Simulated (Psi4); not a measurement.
**Geometry relaxation, with input and output: SiH2ClO (part 1 of 3)**

The run: geometry relaxation of SiH2ClO, multiplicity 2. Method and program: SCAN/6-31G*, UKS (Psi4 1.11).

The run did not end well. The geometry comes from this level: PBE0-D4/def2-TZVP.

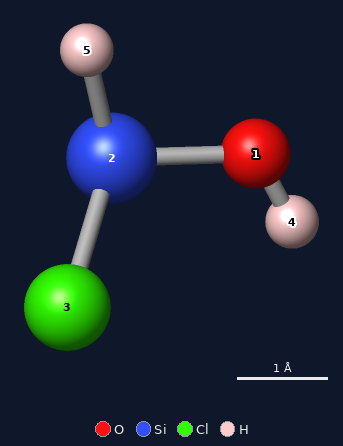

**Figure 1.** The input geometry (ball-and-stick view, seen at a tilt; atoms are numbered from 1 in the order of the input).

## Input file (clh2osi.in)
```
memory 1.6 GB

molecule mol {
  0 2
  O     -1.52330823    -0.81636169    -1.41068055
  Si    -0.17442172     0.90669059     0.78234662
  Cl     3.03603399    -0.83299128     2.16109080
  H     -1.93526852    -2.53828013    -1.02045211
  H      0.59715346     3.28113147    -0.51230475
  units bohr
  symmetry c1
}

set basis 6-31G*
set reference uks
set puream true
set scf_type pk
set dft_radial_points 15
set dft_spherical_points 26
set g_convergence gau_tight
set geom_maxiter 50
set maxiter 150

optimize("scan")
```

Run on 1 thread of AMD EPYC (Zen 5), 16 GiB of memory available, shared host.

Command:
```bash
psi4 clh2osi.in clh2osi.out -n 1
```

## Output
```
Psi4 1.11 release

gradient() will perform analytic gradient computation.

   => Loading Basis Set <=

    Name: 6-31G*
    Role: ORBITAL
    Keyword: BASIS

         ---------------------------------------------------------
                                   SCF
                              UKS Reference
                        1 Threads,   1525 MiB Core
         ---------------------------------------------------------

  ==> Geometry <==

    Molecular point group: c1
    Full point group: C1

    Geometry (in Bohr), charge = 0, multiplicity = 2:

       Center              X                  Y                   Z               Mass
    ------------   -----------------  -----------------  -----------------  -----------------
         O           -2.456812228754    -0.617843526879    -2.316725098348    15.994914619570
         SI          -1.107925718754     1.105208753121    -0.123697928348    27.976926534650
         CL           2.102529991246    -0.634473116879     1.255046251652    34.968852682000
         H           -2.868772518754    -2.339761966879    -1.926496658348     1.007825032230
         H           -0.336350538754     3.479649633121    -1.418349298348     1.007825032230

  Running in c1 symmetry.

  Rotational constants: A =      0.75516  B =      0.13693  C =      0.11878 [cm^-1]
  Rotational constants: A =  22639.08097  B =   4105.17036  C =   3560.94720 [MHz]
  Nuclear repulsion =  141.009385007130675

  Charge       = 0
  Multiplicity = 2
  Electrons    = 41
  Nalpha       = 21
  Nbeta        = 20

  ==> Algorithm <==

  SCF Algorithm Type is PK.
  DIIS enabled.
  MOM disabled.
  Fractional occupation disabled.
  Guess Type is SAD.
  Energy threshold   = 1.00e-08
  Density threshold  = 1.00e-08
  Integral threshold = 1.00e-12

  ==> Primary Basis <==

  Basis Set: 6-31G*
    Blend: 6-31G*
    Number of shells: 26
    Number of basis functions: 54
    Number of Cartesian functions: 57
    Spherical Harmonics?: true
    Max angular momentum: 2

  ==> DFT Potential <==

   => LibXC <=

    Version 7.1.2

   => Composite Functional: SCAN <=

    Deriv               =              1
    GGA                 =           TRUE
    Meta                =           TRUE

    Exchange Hybrid     =          FALSE
    MP2 Hybrid          =          FALSE

   => Exchange Functionals <=

    1.0000   XC_MGGA_X_SCAN

   => Correlation Functionals <=

    1.0000   XC_MGGA_C_SCAN

   => LibXC Density Thresholds  <==

    XC_MGGA_C_SCAN:  1.00E-15
    XC_MGGA_X_SCAN:  1.00E-15

   => Molecular Quadrature <=

    Radial Scheme          =       TREUTLER
    Pruning Scheme         =           NONE
    Nuclear Scheme         =       TREUTLER

    Blocking Scheme        =         OCTREE
    BS radius alpha        =              1
    Pruning alpha          =              1
    Radial Points          =             15
    Spherical Points       =             26
    Total Points           =           1908
    Total Blocks           =             29
    Max Points             =            142
    Max Functions          =             54
    Weights Tolerance      =       1.00E-15

  ==> Integral Setup <==

  Using in-core PK algorithm.
   Calculation information:
      Number of atoms:                   5
      Number of AO shells:              26
      Number of primitives:             77
      Number of atomic orbitals:        57
      Number of basis functions:        54

      Integral cutoff                 1.00e-12
      Number of threads:                 1

  Performing in-core PK
  Using 2206710 doubles for integral storage.
  We computed 57282 shell quartets total.
  Whereas there are 61776 unique shell quartets.

  ==> DiskJK: Disk-Based J/K Matrices <==

    J tasked:                  Yes
    K tasked:                   No
    wK tasked:                  No
    Memory [MiB]:             1137
    Schwarz Cutoff:          1E-12

  Cached 100.0% of DFT collocation blocks in 0.007 [GiB].

  Minimum eigenvalue in the overlap matrix is 2.2616600481E-02.
  Reciprocal condition number of the overlap matrix is 5.9371102416E-03.
    Using symmetric orthogonalization.

  ==> Pre-Iterations <==

  SCF Guess: Superposition of Atomic Densities via on-the-fly atomic UHF (no occupation information).

   -------------------------
    Irrep   Nso     Nmo
   -------------------------
     A         54      54
   -------------------------
    Total      54      54
   -------------------------

  ==> Iterations <==

                        Total Energy        Delta E     RMS |[F,P]|

   @UKS iter SAD:  -825.94513466695867   -8.25945e+02   0.00000e+00
   @UKS iter   1:  -826.07491054268644   -1.29776e-01   1.15639e-02 DIIS/ADIIS
   @UKS iter   2:  -825.42648845905990    6.48422e-01   2.47474e-02 DIIS/ADIIS
   @UKS iter   3:  -826.22810524732472   -8.01617e-01   2.46720e-03 DIIS/ADIIS
   @UKS iter   4:  -826.23809507275121   -9.98983e-03   9.65655e-04 DIIS/ADIIS
   @UKS iter   5:  -826.23965599988151   -1.56093e-03   3.20852e-04 DIIS/ADIIS
   @UKS iter   6:  -826.23986602155981   -2.10022e-04   8.58124e-05 DIIS
   @UKS iter   7:  -826.23988181010827   -1.57885e-05   2.35486e-05 DIIS
   @UKS iter   8:  -826.23988339079392   -1.58069e-06   8.72392e-06 DIIS
   @UKS iter   9:  -826.23988364650234   -2.55708e-07   3.16698e-06 DIIS
   @UKS iter  10:  -826.23988369617700   -4.96747e-08   1.32486e-06 DIIS
   @UKS iter  11:  -826.23988370438974   -8.21274e-09   4.73355e-07 DIIS
   @UKS iter  12:  -826.23988370551899   -1.12925e-09   1.87537e-07 DIIS
   @UKS iter  13:  -826.23988370572283   -2.03841e-10   9.73383e-08 DIIS
   @UKS iter  14:  -826.23988370577752   -5.46834e-11   3.20422e-08 DIIS
   @UKS iter  15:  -826.23988370578172   -4.20641e-12   1.18161e-08 DIIS
   @UKS iter  16:  -826.23988370578218   -4.54747e-13   3.07087e-09 DIIS
  Energy and wave function converged.

  ==> Post-Iterations <==

   Electrons on quadrature grid:
      Nalpha   =   21.0198700678 ; deviation = 1.987e-02
      Nbeta    =   20.0206824574 ; deviation = 2.068e-02
      Ntotal   =   41.0405525252 ; deviation = 4.055e-02

   @Spin Contamination Metric:   3.384704054E-03
   @S^2 Expected:                7.500000000E-01
   @S^2 Observed:                7.533847041E-01
   @S   Expected:                5.000000000E-01
   @S   Observed:                5.000000000E-01

    Orbital Energies [Eh]
    ---------------------

    Alpha Occupied:

       1A   -101.247617     2A    -65.916011     3A    -19.052477
       4A     -9.307131     5A     -7.061595     6A     -7.048490
       7A     -7.046053     8A     -5.235458     9A     -3.607262
      10A     -3.597118    11A     -3.593736    12A     -1.003794
      13A     -0.800616    14A     -0.554544    15A     -0.447686
      16A     -0.384845    17A     -0.360946    18A     -0.338832
      19A     -0.307206    20A     -0.300317    21A     -0.201368

    Alpha Virtual:

      22A     -0.009407    23A      0.008668    24A      0.081841
      25A      0.108335    26A      0.181035    27A      0.216022
      28A      0.230090    29A      0.308632    30A      0.397717
      31A      0.449329    32A      0.464402    33A      0.512067
      34A      0.527125    35A      0.572968    36A      0.608590
      37A      0.669150    38A      0.788188    39A      0.844625
      40A      0.849082    41A      0.881313    42A      0.900632
      43A      0.934139    44A      0.948909    45A      1.010451
      46A      1.099509    47A      1.194285    48A      1.290719
      49A      1.476774    50A      1.714174    51A      1.837046
      52A      1.947276    53A      2.425141    54A      2.555461

    Beta Occupied:

       1A   -101.245984     2A    -65.912455     3A    -19.050449
       4A     -9.306654     5A     -7.062307     6A     -7.049161
       7A     -7.044680     8A     -5.248006     9A     -3.603867
      10A     -3.600862    11A     -3.595527    12A     -0.998521
      13A     -0.795736    14A     -0.542847    15A     -0.432190
      16A     -0.374437    17A     -0.344905    18A     -0.328648
      19A     -0.302453    20A     -0.296020

    Beta Virtual:

      21A     -0.104777    22A      0.014857    23A      0.030411
      24A      0.104546    25A      0.120732    26A      0.194220
      27A      0.235987    28A      0.272705    29A      0.330615
      30A      0.402512    31A      0.471391    32A      0.477016
      33A      0.532449    34A      0.554672    35A      0.599909
      36A      0.647317    37A      0.691912    38A      0.801478
      39A      0.849785    40A      0.854033    41A      0.899084
      42A      0.908370    43A      0.949822    44A      0.961148
      45A      1.020671    46A      1.122783    47A      1.204066
      48A      1.300939    49A      1.484393    50A      1.721486
      51A      1.846825    52A      1.960693    53A      2.429412
      54A      2.573543

    Final Occupation by Irrep:
              A
    DOCC [    20 ]
    SOCC [     1 ]
    NA   [    21 ]
    NB   [    20 ]

  @UKS Final Energy:  -826.23988370578218

   => Energetics <=

    Nuclear Repulsion Energy =            141.0093850071306747
    One-Electron Energy =               -1422.3691125081652444
    Two-Electron Energy =                 513.8459810055852586
    DFT Exchange-Correlation Energy =     -58.7261372103329080
    Empirical Dispersion Energy =           0.0000000000000000
    VV10 Nonlocal Energy =                  0.0000000000000000
    Total Energy =                       -826.2398837057821765

  UHF NO Occupations:
  HONO-2 :   19  A 1.9996073
  HONO-1 :   20  A 1.9989889
  HONO-0 :   21  A 1.0000000
  LUNO+0 :   22  A 0.0010111
  LUNO+1 :   23  A 0.0003927
  LUNO+2 :   24  A 0.0001187
  LUNO+3 :   25  A 0.0001046

Computation Completed

Properties will be evaluated at   0.000000,   0.000000,   0.000000 [a0]

Properties computed using the SCF density matrix

 Multipole Moments:

 ------------------------------------------------------------------------------------
     Multipole            Electronic (a.u.)      Nuclear  (a.u.)        Total (a.u.)
 ------------------------------------------------------------------------------------

 L = 1.  Multiply by 2.5417464519 to convert [e a0] to [Debye]
 Dipole X            :          2.0439853           -2.6275711           -0.5835858
 Dipole Y            :         -1.1079125            0.8840190           -0.2238935
 Dipole Z            :          2.3367303           -2.2746315            0.0620988
 Magnitude           :                                                    0.6281377

 ------------------------------------------------------------------------------------

	total time  =          0 seconds =       0.00 minutes

         ------------------------------------------------------------
                                   SCF GRAD
         ------------------------------------------------------------

  ==> Geometry <==

    Molecular point group: c1
    Full point group: C1

    Geometry (in Bohr), charge = 0, multiplicity = 2:

       Center              X                  Y                   Z               Mass
    ------------   -----------------  -----------------  -----------------  -----------------
         O           -2.456812228754    -0.617843526879    -2.316725098348    15.994914619570
         SI          -1.107925718754     1.105208753121    -0.123697928348    27.976926534650
         CL           2.102529991246    -0.634473116879     1.255046251652    34.968852682000
         H           -2.868772518754    -2.339761966879    -1.926496658348     1.007825032230
         H           -0.336350538754     3.479649633121    -1.418349298348     1.007825032230

  Nuclear repulsion =  141.009385007130675

  ==> Basis Set <==

  Basis Set: 6-31G*
    Blend: 6-31G*
    Number of shells: 26
    Number of basis functions: 54
    Number of Cartesian functions: 57
    Spherical Harmonics?: true
    Max angular momentum: 2

  ==> DirectJKGrad: Integral-Direct SCF Gradients <==

    Gradient:                    1
    J tasked:                  Yes
    K tasked:                   No
    wK tasked:                  No
    Integrals threads:           1
    Schwarz Cutoff:          1E-12

   => Molecular Quadrature <=

    Radial Scheme          =       TREUTLER
    Pruning Scheme         =           NONE
    Nuclear Scheme         =       TREUTLER

    Blocking Scheme        =         OCTREE
    BS radius alpha        =              1
    Pruning alpha          =              1
    Radial Points          =             15
    Spherical Points       =             26
    Total Points           =           1908
    Total Blocks           =             29
    Max Points             =            142
    Max Functions          =             54
    Weights Tolerance      =       1.00E-15

  -Total Gradient:
     Atom            X                  Y                   Z
    ------   -----------------  -----------------  -----------------
       1       -0.009702187417    -0.027986471874    -0.037630259550
       2        0.030082373765     0.031682414426    -0.031731015913
       3       -0.144010553030     0.071319148311    -0.078864661470
       4       -0.001061432872     0.014733912659    -0.000721342894
       5       -0.000400180048     0.003522181077    -0.002330469077

	total time  =          1 seconds =       0.02 minutes

    			-----------------------------------------

    			 OPTKING 3.0: for geometry optimizations

    			        with contributions from

    			-----------------------------------------

	                            ===> Fragment 1 <==

	 Z (Atomic Numbers)          Masses                          Geom
	       8.000000            15.994915         -2.45681223 -0.61784353 -2.31672510
	      14.000000            27.976927         -1.10792572  1.10520875 -0.12369793
	      17.000000            34.968853          2.10252999 -0.63447312  1.25504625
	       1.000000             1.007825         -2.86877252 -2.33976197 -1.92649666
	       1.000000             1.007825         -0.33635054  3.47964963 -1.41834930

	 - Coordinate -           - BOHR/RAD -       - ANG/DEG -
	 R(1,2)           =         3.098027           1.639405
	 R(1,4)           =         1.813007           0.959402
	 R(2,3)           =         3.903134           2.065450
	 R(2,5)           =         2.812369           1.488242
	 B(1,2,3)         =         1.939372         111.117850
	 B(1,2,5)         =         1.837091         105.257568
	 B(2,1,4)         =         2.065540         118.346698
	 B(3,2,5)         =         1.889419         108.255722
	 D(3,2,1,4)       =         0.941039          53.917546
	 D(4,1,2,5)       =         2.982448         170.881655

	        --- Internal Coordinate Step in ANG or DEG, aJ/ANG or AJ/DEG ---
	-------------------------------------------------------------------------------
	           Coordinate      Previous         Force          Change          New
	           ----------      --------        ------          ------        ------
	               R(1,2)       1.63941        0.04920        0.00476       1.64417
	               R(1,4)       0.95940        0.00942        0.00078       0.96018
	               R(2,3)       2.06545        1.07681        0.13802       2.20347
	               R(2,5)       1.48824        0.20236        0.03295       1.52119
	             B(1,2,3)     111.11785        0.00942       15.66315     126.78100
	             B(1,2,5)     105.25757       -0.00819      -15.23952      90.01804
	             B(2,1,4)     118.34670        0.00410        8.11553     126.46222
	             B(3,2,5)     108.25572        0.00179        5.29031     113.54603
	           D(3,2,1,4)      53.91755       -0.00061       -0.02243      53.89511
	           D(4,1,2,5)     170.88166        0.00155        2.94817     173.82982
	-------------------------------------------------------------------------------

	                                 ==> Convergence Check <==

	Measures of convergence in internal coordinates in au.

[... cut ...]

	 Z (Atomic Numbers)          Masses                          Geom
	       8.000000            15.994915         -2.99278104 -0.49966599 -2.59152543
	      14.000000            27.976927         -1.19383001  0.71977934 -0.30921315
	      17.000000            34.968853          2.45981769 -0.37422144  1.56972789
	       1.000000             1.007825         -3.73565109 -2.14975291 -2.78142675
	       1.000000             1.007825         -0.97551456  3.08344259 -1.97090787
```

Cost: the Psi4 run behind this (5 atoms in its input) lasted 50 s of wall time on one thread of AMD EPYC 9R45 (Zen 5). The machine was shared with other jobs.
